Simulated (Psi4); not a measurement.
# Energy and gradient calculation, with input and output: GeBNH6 (charge +1)

GeBNH6, charge +1, multiplicity 2, computed with revPBE/6-31G*, UKS (Psi4 1.11).

The geometry is that of the parent species in another charge or spin state. The geometry comes from this level: PBE0-D4/def2-TZVP.

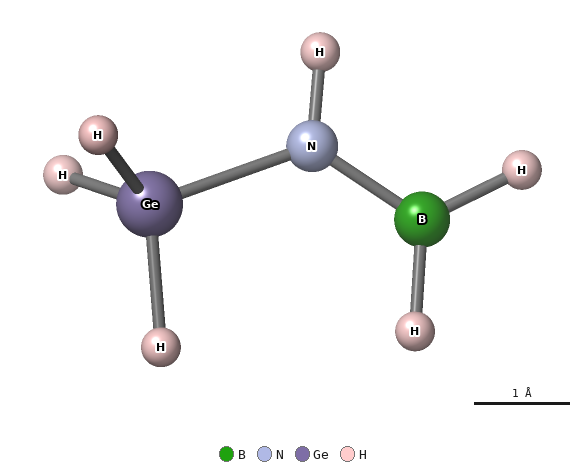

Fig. 1: The structure (ball-and-stick view, seen at a tilt). Sticks mark near contacts. Bond lengths as drawn: B–H 1.20 Å, B–N 1.39 Å, Ge–H 1.53 to 1.54 Å, Ge–N 1.85 Å and H–N 1.01 Å.

The input (bgeh6n.py)
```python
import psi4

psi4.set_memory('2200 MB')
psi4.set_num_threads(1)
psi4.set_output_file('psi4.out', False)

mol = psi4.geometry("""
1 2
B     -0.874000     0.629500    -1.162900
N     -0.023300     0.687100    -0.062700
Ge     0.665200    -0.761400     0.866600
H     -1.217900    -0.440700    -1.581000
H     -1.249100     1.647000    -1.674800
H      0.253900     1.598400     0.272500
H      2.201600    -0.714800     0.804900
H      0.114900    -2.015200     0.184600
H      0.217300    -0.676000     2.335700
symmetry c1
no_reorient
no_com
""")

psi4.set_options({
    'basis': '6-31G*',
    'reference': 'uks',
    'puream': True,
    'e_convergence': 1e-09,
    'd_convergence': 1e-08,
    'scf_type': 'pk',
    'dft_radial_points': 99,
    'dft_spherical_points': 590,
    'maxiter': 100,
})

energy_value, wavefunction = psi4.gradient('REVPBE', return_wfn=True)
print('gradient / Eh bohr^-1')
print(energy_value.np.round(6))
print(f'energy = {wavefunction.energy():.10f} Eh')
```

Hardware: 1 thread of AMD EPYC (Zen 3), 192 GiB of memory available, shared host.

Command:
```bash
python bgeh6n.py
```

What the program printed
```
Psi4 1.11 release

gradient() will perform analytic gradient computation.

   => Loading Basis Set <=

    Name: 6-31G*
    Role: ORBITAL
    Keyword: BASIS

         ---------------------------------------------------------
                                   SCF
                              UKS Reference
                        1 Threads,   2098 MiB Core
         ---------------------------------------------------------

  ==> Geometry <==

    Molecular point group: c1
    Full point group: C1

    Geometry (in Angstrom), charge = 1, multiplicity = 2:

       Center              X                  Y                   Z               Mass
    ------------   -----------------  -----------------  -----------------  -----------------
         B           -0.874000000000     0.629500000000    -1.162900000000    11.009305360000
         N           -0.023300000000     0.687100000000    -0.062700000000    14.003074004430
         GE           0.665200000000    -0.761400000000     0.866600000000    73.921177761000
         H           -1.217900000000    -0.440700000000    -1.581000000000     1.007825032230
         H           -1.249100000000     1.647000000000    -1.674800000000     1.007825032230
         H            0.253900000000     1.598400000000     0.272500000000     1.007825032230
         H            2.201600000000    -0.714800000000     0.804900000000     1.007825032230
         H            0.114900000000    -2.015200000000     0.184600000000     1.007825032230
         H            0.217300000000    -0.676000000000     2.335700000000     1.007825032230

  Running in c1 symmetry.

  Rotational constants: A =      1.07109  B =      0.09207  C =      0.08757 [cm^-1]
  Rotational constants: A =  32110.48416  B =   2760.08734  C =   2625.36899 [MHz]
  Nuclear repulsion =  177.534512165479441

  Charge       = 1
  Multiplicity = 2
  Electrons    = 49
  Nalpha       = 25
  Nbeta        = 24

  ==> Algorithm <==

  SCF Algorithm Type is PK.
  DIIS enabled.
  MOM disabled.
  Fractional occupation disabled.
  Guess Type is SAD.
  Energy threshold   = 1.00e-09
  Density threshold  = 1.00e-08
  Integral threshold = 1.00e-12

  ==> Primary Basis <==

  Basis Set: 6-31G*
    Blend: 6-31G*
    Number of shells: 36
    Number of basis functions: 72
    Number of Cartesian functions: 77
    Spherical Harmonics?: true
    Max angular momentum: 2

  ==> DFT Potential <==

   => LibXC <=

    Version 7.1.2

   => Composite Functional: REVPBE <=

    revPBE GGA Exchange-Correlation Functional

    Deriv               =              1
    GGA                 =           TRUE
    Meta                =          FALSE

    Exchange Hybrid     =          FALSE
    MP2 Hybrid          =          FALSE

   => Exchange Functionals <=

    1.0000   XC_GGA_X_PBE_R

   => Correlation Functionals <=

    1.0000     XC_GGA_C_PBE

   => LibXC Density Thresholds  <==

    XC_GGA_C_PBE:  1.00E-12
    XC_GGA_X_PBE_R:  1.00E-15

   => Molecular Quadrature <=

    Radial Scheme          =       TREUTLER
    Pruning Scheme         =           NONE
    Nuclear Scheme         =       TREUTLER

    Blocking Scheme        =         OCTREE
    BS radius alpha        =              1
    Pruning alpha          =              1
    Radial Points          =             99
    Spherical Points       =            590
    Total Points           =         499167
    Total Blocks           =           3520
    Max Points             =            256
    Max Functions          =             71
    Weights Tolerance      =       1.00E-15

  ==> Integral Setup <==

  Using in-core PK algorithm.
   Calculation information:
      Number of atoms:                   9
      Number of AO shells:              36
      Number of primitives:             97
      Number of atomic orbitals:        77
      Number of basis functions:        72

      Integral cutoff                 1.00e-12
      Number of threads:                 1

  Performing in-core PK
  Using 6909012 doubles for integral storage.
  We computed 208647 shell quartets total.
  Whereas there are 222111 unique shell quartets.

  ==> DiskJK: Disk-Based J/K Matrices <==

    J tasked:                  Yes
    K tasked:                   No
    wK tasked:                  No
    Memory [MiB]:              749
    Schwarz Cutoff:          1E-12

  Cached 100.0% of DFT collocation blocks in 0.805 [GiB].

  Minimum eigenvalue in the overlap matrix is 1.3723589298E-02.
  Reciprocal condition number of the overlap matrix is 2.8985879597E-03.
    Using symmetric orthogonalization.

  ==> Pre-Iterations <==

  SCF Guess: Superposition of Atomic Densities via on-the-fly atomic UHF (no occupation information).

   -------------------------
    Irrep   Nso     Nmo
   -------------------------
     A         72      72
   -------------------------
    Total      72      72
   -------------------------

  ==> Iterations <==

                        Total Energy        Delta E     RMS |[F,P]|

   @UKS iter SAD: -2156.39766493249817   -2.15640e+03   0.00000e+00
   @UKS iter   1: -2157.88040673771275   -1.48274e+00   3.88201e-02 DIIS/ADIIS
   @UKS iter   2: -2150.62793406200944    7.25247e+00   9.93920e-02 DIIS/ADIIS
   @UKS iter   3: -2158.95262648743028   -8.32469e+00   2.07145e-02 DIIS/ADIIS
   @UKS iter   4: -2159.16957601853346   -2.16950e-01   6.20772e-03 DIIS/ADIIS
   @UKS iter   5: -2159.35771089373475   -1.88135e-01   2.84288e-03 DIIS/ADIIS
   @UKS iter   6: -2159.28916112002617    6.85498e-02   4.84652e-03 DIIS/ADIIS
   @UKS iter   7: -2159.37521801145840   -8.60569e-02   1.18562e-03 DIIS/ADIIS
   @UKS iter   8: -2159.30917938187713    6.60386e-02   3.44545e-03 DIIS/ADIIS
   @UKS iter   9: -2159.38269158866751   -7.35122e-02   6.42300e-04 DIIS/ADIIS
   @UKS iter  10: -2159.31005854467639    7.26330e-02   3.53825e-03 DIIS/ADIIS
   @UKS iter  11: -2159.34653194532211   -3.64734e-02   2.61417e-03 DIIS/ADIIS
   @UKS iter  12: -2159.36807400135012   -2.15421e-02   1.73262e-03 DIIS/ADIIS
   @UKS iter  13: -2159.38132793883096   -1.32539e-02   7.23506e-04 DIIS/ADIIS
   @UKS iter  14: -2159.38452761349936   -3.19967e-03   8.98547e-05 DIIS
   @UKS iter  15: -2159.38453587739878   -8.26390e-06   7.55415e-05 DIIS
   @UKS iter  16: -2159.38457018743065   -3.43100e-05   2.93984e-05 DIIS
   @UKS iter  17: -2159.38457393752287   -3.75009e-06   1.46765e-05 DIIS
   @UKS iter  18: -2159.38457525947888   -1.32196e-06   3.10458e-06 DIIS
   @UKS iter  19: -2159.38457531622180   -5.67429e-08   2.62751e-07 DIIS
   @UKS iter  20: -2159.38457531632275   -1.00954e-10   2.41373e-07 DIIS
   @UKS iter  21: -2159.38457531628001    4.27463e-11   2.09599e-07 DIIS
   @UKS iter  22: -2159.38457531640370   -1.23691e-10   1.30975e-07 DIIS
   @UKS iter  23: -2159.38457531647236   -6.86668e-11   8.81141e-08 DIIS
   @UKS iter  24: -2159.38457531651602   -4.36557e-11   1.66121e-08 DIIS
   @UKS iter  25: -2159.38457531652102   -5.00222e-12   1.04136e-09 DIIS
  Energy and wave function converged.

  ==> Post-Iterations <==

   Electrons on quadrature grid:
      Nalpha   =   24.9999995069 ; deviation = -4.931e-07
      Nbeta    =   23.9999993626 ; deviation = -6.374e-07
      Ntotal   =   48.9999988695 ; deviation = -1.130e-06

   @Spin Contamination Metric:   5.140020324E-03
   @S^2 Expected:                7.500000000E-01
   @S^2 Observed:                7.551400203E-01
   @S   Expected:                5.000000000E-01
   @S   Observed:                5.000000000E-01

    Orbital Energies [Eh]
    ---------------------

    Alpha Occupied:

       1A   -397.308933     2A    -49.431415     3A    -44.039791
       4A    -44.039301     5A    -44.038342     6A    -14.299057
       7A     -6.748932     8A     -6.236887     9A     -4.451122
      10A     -4.448875    11A     -4.445972    12A     -1.338174
      13A     -1.335384    14A     -1.332664    15A     -1.330964
      16A     -1.330451    17A     -1.057396    18A     -0.754670
      19A     -0.728365    20A     -0.626325    21A     -0.576615
      22A     -0.570914    23A     -0.524376    24A     -0.518909
      25A     -0.497025

    Alpha Virtual:

      26A     -0.252855    27A     -0.216191    28A     -0.165525
      29A     -0.148264    30A     -0.146682    31A     -0.129749
      32A     -0.049980    33A     -0.046273    34A     -0.038422
      35A     -0.013316    36A      0.014513    37A      0.019144
      38A      0.035305    39A      0.138021    40A      0.172407
      41A      0.237339    42A      0.242402    43A      0.262534
      44A      0.343115    45A      0.371109    46A      0.455908
      47A      0.486284    48A      0.516010    49A      0.591174
      50A      0.644143    51A      0.671033    52A      0.723955
      53A      0.803178    54A      0.816347    55A      0.848678
      56A      0.939706    57A      0.940611    58A      0.965374
      59A      1.003884    60A      1.313787    61A      1.443533
      62A      1.504220    63A      1.559675    64A      1.817776
      65A      1.868645    66A      2.092132    67A      2.255740
      68A      2.988915    69A      3.029388    70A      3.105705
      71A      3.113412    72A      3.143644

    Beta Occupied:

       1A   -397.308898     2A    -49.431145     3A    -44.039559
       4A    -44.038951     5A    -44.038240     6A    -14.290944
       7A     -6.747720     8A     -6.236540     9A     -4.450815
      10A     -4.448333    11A     -4.445814    12A     -1.337787
      13A     -1.334505    14A     -1.332535    15A     -1.330589
      16A     -1.330271    17A     -1.036097    18A     -0.747683
      19A     -0.719240    20A     -0.614789    21A     -0.562833
      22A     -0.546357    23A     -0.518743    24A     -0.487615

    Beta Virtual:

      25A     -0.484170    26A     -0.235723    27A     -0.211284
      28A     -0.155236    29A     -0.146589    30A     -0.137605
      31A     -0.125999    32A     -0.047128    33A     -0.040934
      34A     -0.034105    35A     -0.009366    36A      0.020363
      37A      0.024820    38A      0.040004    39A      0.140417
      40A      0.179548    41A      0.245548    42A      0.248589
      43A      0.268950    44A      0.350220    45A      0.374000
      46A      0.461635    47A      0.494058    48A      0.552646
      49A      0.597634    50A      0.651812    51A      0.678897
      52A      0.730647    53A      0.822759    54A      0.827871
      55A      0.857914    56A      0.953369    57A      0.957529
      58A      0.981075    59A      1.021741    60A      1.329200
      61A      1.475476    62A      1.512968    63A      1.568670
      64A      1.845625    65A      1.895938    66A      2.101650
      67A      2.267346    68A      2.989679    69A      3.029406
      70A      3.106769    71A      3.113479    72A      3.144339

    Final Occupation by Irrep:
              A
    DOCC [    24 ]
    SOCC [     1 ]
    NA   [    25 ]
    NB   [    24 ]

  @UKS Final Energy: -2159.38457531652102

   => Energetics <=

    Nuclear Repulsion Energy =            177.5345121654794411
    One-Electron Energy =               -3345.8475270782982989
    Two-Electron Energy =                1100.6576888626673281
    DFT Exchange-Correlation Energy =     -91.7292492663696351
    Empirical Dispersion Energy =           0.0000000000000000
    VV10 Nonlocal Energy =                  0.0000000000000000
    Total Energy =                      -2159.3845753165210226

  UHF NO Occupations:
  HONO-2 :   23  A 1.9994350
  HONO-1 :   24  A 1.9985666
  HONO-0 :   25  A 1.0000000
  LUNO+0 :   26  A 0.0014334
  LUNO+1 :   27  A 0.0005650
  LUNO+2 :   28  A 0.0002274
  LUNO+3 :   29  A 0.0001859

Computation Completed

Properties will be evaluated at   0.000000,   0.000000,   0.000000 [a0]

Properties computed using the SCF density matrix

 Multipole Moments:

 ------------------------------------------------------------------------------------
     Multipole            Electronic (a.u.)      Nuclear  (a.u.)        Total (a.u.)
 ------------------------------------------------------------------------------------

 L = 1.  Multiply by 2.5417464519 to convert [e a0] to [Debye]
 Dipole X            :        -31.6499137           32.2651839            0.6152702
 Dipole Y            :         32.3099076          -32.1421627            0.1677449
 Dipole Z            :        -40.6051517           41.2332571            0.6281055
 Magnitude           :                                                    0.8951046

 ------------------------------------------------------------------------------------

	total time  =         43 seconds =       0.72 minutes

         ------------------------------------------------------------
                                   SCF GRAD
         ------------------------------------------------------------

  ==> Geometry <==

    Molecular point group: c1
    Full point group: C1

    Geometry (in Angstrom), charge = 1, multiplicity = 2:

       Center              X                  Y                   Z               Mass
    ------------   -----------------  -----------------  -----------------  -----------------
         B           -0.874000000000     0.629500000000    -1.162900000000    11.009305360000
         N           -0.023300000000     0.687100000000    -0.062700000000    14.003074004430
         GE           0.665200000000    -0.761400000000     0.866600000000    73.921177761000
         H           -1.217900000000    -0.440700000000    -1.581000000000     1.007825032230
         H           -1.249100000000     1.647000000000    -1.674800000000     1.007825032230
         H            0.253900000000     1.598400000000     0.272500000000     1.007825032230
         H            2.201600000000    -0.714800000000     0.804900000000     1.007825032230
         H            0.114900000000    -2.015200000000     0.184600000000     1.007825032230
         H            0.217300000000    -0.676000000000     2.335700000000     1.007825032230

  Nuclear repulsion =  177.534512165479441

  ==> Basis Set <==

  Basis Set: 6-31G*
    Blend: 6-31G*
    Number of shells: 36
    Number of basis functions: 72
    Number of Cartesian functions: 77
    Spherical Harmonics?: true
    Max angular momentum: 2

  ==> DirectJKGrad: Integral-Direct SCF Gradients <==

    Gradient:                    1
    J tasked:                  Yes
    K tasked:                   No
    wK tasked:                  No
    Integrals threads:           1
    Schwarz Cutoff:          1E-12

  ==> DFT Potential <==

   => LibXC <=

    Version 7.1.2

   => Composite Functional: REVPBE <=

    revPBE GGA Exchange-Correlation Functional

    Deriv               =              1
    GGA                 =           TRUE
    Meta                =          FALSE

    Exchange Hybrid     =          FALSE
    MP2 Hybrid          =          FALSE

   => Exchange Functionals <=

    1.0000   XC_GGA_X_PBE_R

   => Correlation Functionals <=

    1.0000     XC_GGA_C_PBE

   => LibXC Density Thresholds  <==

    XC_GGA_C_PBE:  1.00E-12
    XC_GGA_X_PBE_R:  1.00E-15

   => Molecular Quadrature <=

    Radial Scheme          =       TREUTLER
    Pruning Scheme         =           NONE
    Nuclear Scheme         =       TREUTLER

    Blocking Scheme        =         OCTREE
    BS radius alpha        =              1
    Pruning alpha          =              1
    Radial Points          =             99
    Spherical Points       =            590
    Total Points           =         499167
    Total Blocks           =           3520
    Max Points             =            256
    Max Functions          =             71
    Weights Tolerance      =       1.00E-15

  -Total Gradient:
     Atom            X                  Y                   Z
    ------   -----------------  -----------------  -----------------
       1        0.029672674661     0.004329632197     0.040068910177
       2       -0.021837290674    -0.004679945441    -0.031657688878
       3        0.013774423898     0.030821308545    -0.008271994829
       4       -0.004235188044     0.002947281449     0.009172416525
       5        0.010573848771    -0.003947204192    -0.002369144647
       6       -0.015296556107    -0.017845498452    -0.000178562983
       7       -0.012800754502    -0.008015586332     0.000180215090
       8        0.001475126239     0.001180278489     0.003343299601
       9       -0.001319667779    -0.004797688466    -0.010278660318

	total time  =          7 seconds =       0.12 minutes
```

Standard output
```
gradient / Eh bohr^-1
[[ 0.029673  0.00433   0.040069]
 [-0.021837 -0.00468  -0.031658]
 [ 0.013774  0.030821 -0.008272]
 [-0.004235  0.002947  0.009172]
 [ 0.010574 -0.003947 -0.002369]
 [-0.015297 -0.017845 -0.000179]
 [-0.012801 -0.008016  0.00018 ]
 [ 0.001475  0.00118   0.003343]
 [-0.00132  -0.004798 -0.010279]]
energy = -2159.3845753165 Eh
```

Results in brief

```tsv
quantity	value
outcome	converged
total energy	−2159.384575 hartree
basis functions	72
largest force	2.574 eV/Å
⟨S²⟩	0.755
wall time	52 s
peak memory	1.1 GiB
```
